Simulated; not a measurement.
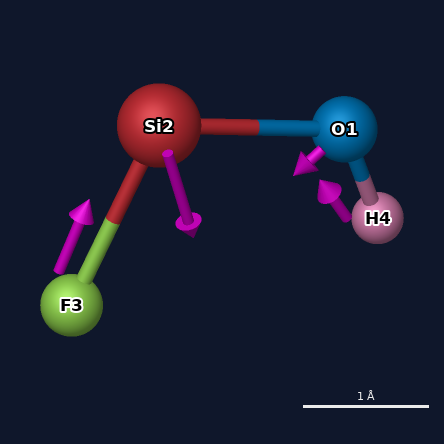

Arrows show the forces on the atoms, 0.3 Å of arrow for 1 eV/Å; forces under a tenth of the largest aren't drawn. Level of theory: RHF-CCSD(T) (frozen core)/def2-TZVPP.

Question: On which atom is the force largest, and how large is it?

Answer: On Si2: 3.09 eV/Å.

Question: Along which bond is the force strongest?

Answer: Si2–F3, now 1.721 Å: the forces pull its atoms together, so a first step downhill shortens it.

List the force components in the frame of the picture (x right, y up, z towards the viewer), in eV/Å.

```json
{"atom": "O1", "Fx": "−0.79", "Fy": "−0.72", "Fz": "−0.07"}
{"atom": "Si2", "Fx": "0.69", "Fy": "−2.27", "Fz": "−1.98"}
{"atom": "F3", "Fx": "0.82", "Fy": "1.95", "Fz": "0.93"}
{"atom": "H4", "Fx": "−0.73", "Fy": "1.03", "Fz": "1.13"}
```

Run time: the CCSD(T)/def2-TZVPP run behind this (4 atoms in its input) took 13 s of wall time on 4 threads (processor not recorded). The program was a development build.
